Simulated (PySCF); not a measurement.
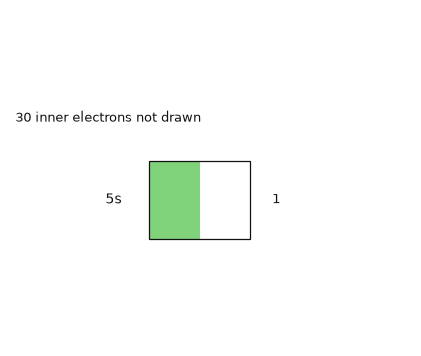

**Figure 1.** The outer shells of the nominal configuration: a box for each of the 2l + 1 orbitals, shaded by the share of the shell that is filled, with the electron count at the right.

**Atomic calculation for Ga**

- system: Ga, configuration 1s2 2s2 2p6 3s2 3p6 3d10 4s2 5s1, multiplicity 2.
- method: unrestricted revPBE, aug-cc-pwCVDZ-PP with ECP10, scalar-relativistic core potential (PySCF)

## Input
```python
from pyscf import gto, scf, dft, mp, cc
mol = gto.M(atom="Ga 0 0 0", charge=0, spin=1, symmetry="D2h",
            basis="aug-cc-pwCVDZ-PP",
            ecp="aug-cc-pwCVDZ-PP")
mf = dft.UKS(mol, xc="PBE_R,PBE")
mf.irrep_nelec = {'Ag': (5, 4), 'B1g': (1, 1), 'B2g': (1, 1), 'B3g': (1, 1), 'B1u': (1, 1), 'B2u': (1, 1), 'B3u': (1, 1)}
mf.kernel()
```

The script is an equivalent of what the driver set up; the driver started from orbitals of its own, so the log can be shorter than this script's would be, and it computed the properties (radii, ⟨L²⟩, response) afterwards. It held the occupations shell by shell, which the script's counts by irreducible representation don't always enforce.

Hardware: 1 CPU thread, shared host.

## Output (extracts)
```
damping factor = 0
level_shift factor = 0
DIIS = <class 'pyscf.scf.diis.CDIIS'>
diis_start_cycle = 1
diis_space = 10
diis_damp = 0
SCF conv_tol = 1e-09
SCF conv_tol_grad = None
number electrons alpha = 11  beta = 10
XC functionals = PBE_R,PBE
    Y. Zhang and W. Yang.,  Phys. Rev. Lett. 80, 890 (1998)
    J. P. Perdew, K. Burke, and M. Ernzerhof.,  Phys. Rev. Lett. 77, 3865 (1996)
    J. P. Perdew, K. Burke, and M. Ernzerhof.,  Phys. Rev. Lett. 78, 1396 (1997)
cycle= 1 E= -259.392292258347  delta_E= -0.00491  |g|= 0.195  |ddm|= 1.53
cycle= 2 E= -259.383830937073  delta_E= 0.00846  |g|= 0.301  |ddm|= 0.893
cycle= 3 E= -259.398053875003  delta_E= -0.0142  |g|= 0.00257  |ddm|= 0.615
cycle= 4 E= -259.398055155841  delta_E= -1.28e-06  |g|= 0.00013  |ddm|= 0.00959
cycle= 5 E= -259.398055160833  delta_E= -4.99e-09  |g|= 5.53e-06  |ddm|= 0.000858
cycle= 6 E= -259.398055160842  delta_E= -8.41e-12  |g|= 2.45e-07  |ddm|= 3.66e-05
converged SCF energy = -259.398055160842  <S^2> = 0.75004817  2S+1 = 2.0000482
```

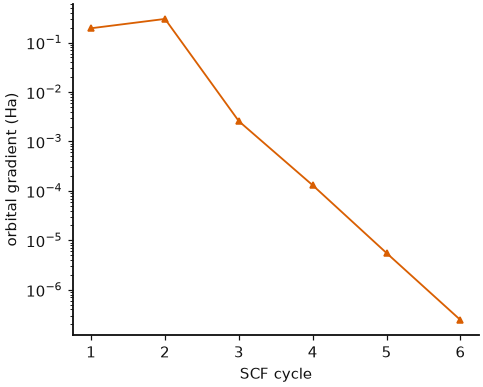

**Figure 2.** Convergence: orbital gradient against the SCF cycle. The residual falls almost steadily, with no more than small rises or pauses. It goes from 0.20 to 2.4×10⁻⁷ in 6 steps.

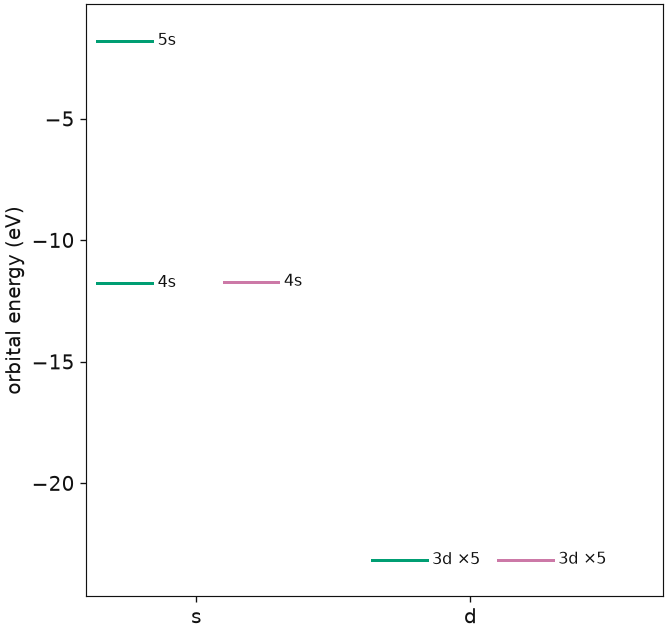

**Figure 3.** Orbital energies of the mean field, from the top down to −23.2 eV, by angular momentum, α spin at the left of each column and β at the right; ×n counts the orbitals under one label. Empty levels that the record names by l alone aren't drawn. The highest filled orbital is 5s α at −1.79 eV, the lowest empty one p α at −4.71 eV.

## Key numbers

| quantity | value |
| --- | --- |
| outcome | converged |
| total energy (valence electrons, under a core potential) | −259.398055 hartree |
| ⟨S²⟩ | 0.750 |
| SCF iterations | 6 |
| CPU time | 0.63 s (integrals apart) |

## Remarks

The driver held the occupations shell by shell, and empty p levels lie below the filled 5s. This is not the ground configuration of the species.
